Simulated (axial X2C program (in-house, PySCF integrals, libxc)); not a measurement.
Run report: AtS⁻, relativistic diatomic calculation

AtS⁻, single determinant with M_S = 0 and |Λ| = 0. Computed at this level: HF, spin-free X2C-1e, At dyall-acv3z, S dyall-av3z (cores contracted) (axial X2C program (in-house, PySCF integrals, libxc)).

## Input file
```
{"zs": [85, 16], "q": -1, "bas": ["dyall-acv3z", "dyall-av3z"], "levels": ["PBE0", "HF", "r2SCAN0"], "cc": true, "r0": 2.5, "thr": -1.0, "nmax": 90, "npts": 10, "nst": 2, "ntry": 6}
```

The line is the task of a batch: nuclear charges, charge, bases, the levels to run, a first guess of the distance and further settings. This report covers HF without spin-orbit coupling. The log is that of the reference distance 2.533 Å.

Hardware: 1 thread of AMD EPYC (Zen 3), 24 GiB of memory available, shared host.

Launched within a batch (the task file carries these settings):
```bash
python <driver script> task.json out
```

## Output
```
spin-free X2C-1e  HF
basis functions 226  fitting functions 1224  grid points 5083
iter        total energy     max residual
   1     -23266.118067311     6.97e-01
   2     -23266.154054696     1.24e-02
   3     -23266.154889083     1.62e-02
   4     -23266.155027199     2.78e-03
   5     -23266.155048600     9.96e-04
   6     -23266.155051993     4.60e-04
   7     -23266.155052581     6.29e-05
   8     -23266.155052617     3.37e-05
   9     -23266.155052622     1.14e-05
  10     -23266.155052623     1.38e-06
converged
one-electron -32359.44605406  Coulomb 9249.33841551  exact exchange -440.16940652  xc functional 0.00000000  nuclear repulsion 284.12199244
correlated 14  virtual 262  natural virtual 90  E(MP2) -0.316550806  MP2 remainder -0.017643931
iter   CCSD correlation   residual
   1     -0.316287937   1.24e-01
   2     -0.325151625   4.40e-02
   3     -0.326417157   1.47e-02
   4     -0.326458449   4.78e-03
   5     -0.326470646   1.43e-03
   6     -0.326469788   4.91e-04
   7     -0.326469459   1.47e-04
   8     -0.326470541   4.54e-05
   9     -0.326469959   1.53e-05
  10     -0.326469935   4.41e-06
  11     -0.326469872   1.36e-06
  12     -0.326469880   4.62e-07
(T) -0.015510375821117832  T1 0.0167  D1 0.0337  max T2 0.120
```

## The points of the curve

| R (Å) | E (hartree) | dipole (D; origin at the first atom, positive when the second is positive) | highest filled (eV) | lowest empty (eV) |
| --- | --- | --- | --- | --- |
| 2.305 | −23266.143967 | −7.22 | −2.78 | 4.07 |
| 2.381 | −23266.151116 | −7.44 | −2.94 | 4.05 |
| 2.457 | −23266.154466 | −7.59 | −3.10 | 4.02 |
| 2.533 | −23266.155053 | −7.68 | −3.26 | 3.99 |
| 2.622 | −23266.153286 | −7.72 | −3.45 | 3.96 |
| 2.710 | −23266.149770 | −7.68 | −3.63 | 3.92 |

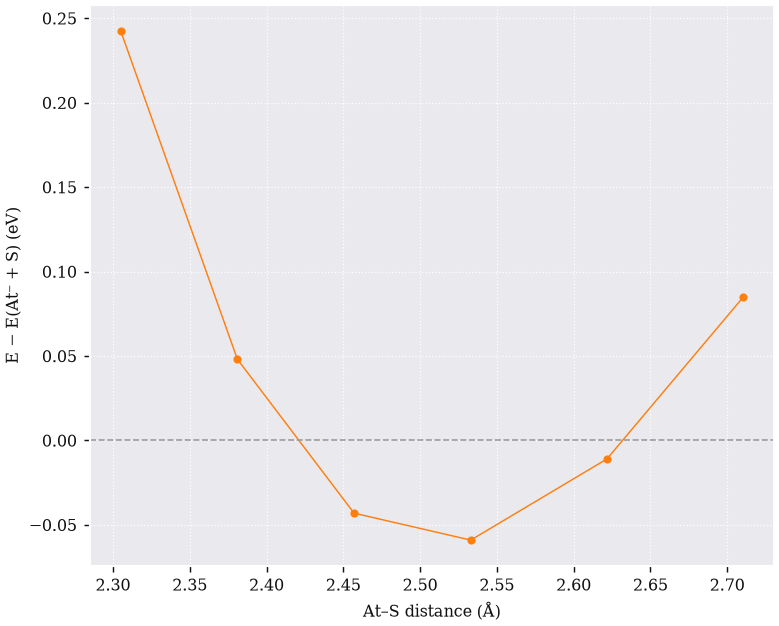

Energy at 6 bond lengths, for one set of occupations held fixed; the line joins the points. A polynomial of degree 4 through 6 points gives rₑ = 2.514 Å, ωₑ = 314.1 cm⁻¹, ωₑxₑ = 1.4 cm⁻¹ and Bₑ = 0.09614 cm⁻¹. The minimum lies 0.06 eV below At⁻ + S, each computed as one determinant at the same level.

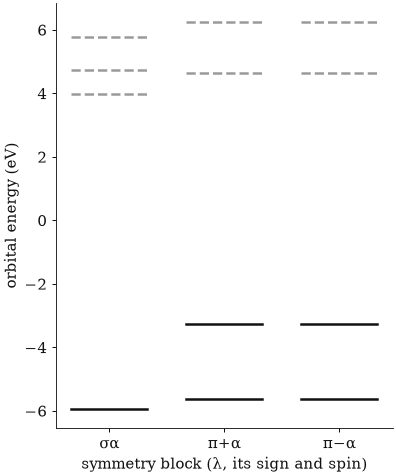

Orbital energies near the frontier at 2.53 Å, filled (solid) and empty (dashed); a label such as π−α means λ = −1 and α spin, and the β levels equal the α ones. The highest filled orbital (π−α; 59 % S p, 29 % At p) lies at −3.26 eV, the lowest empty one (σα; 78 % At p, 15 % S p) at 3.99 eV.

## Key numbers

| quantity | value |
| --- | --- |
| outcome | converged |
| bond length rₑ | 2.514 Å |
| ωₑ | 314.1 cm⁻¹ |
| energy at the minimum | −23266.15512 hartree |
| wall time | 3.4 s |
| peak memory | 0.96 GiB |

## Remarks

Hartree–Fock lacks correlation, so it usually binds too weakly. Limits: at long range the curve rises above At⁻ + S, so this determinant doesn't dissociate to them; 6 of the 10 points asked for were kept.
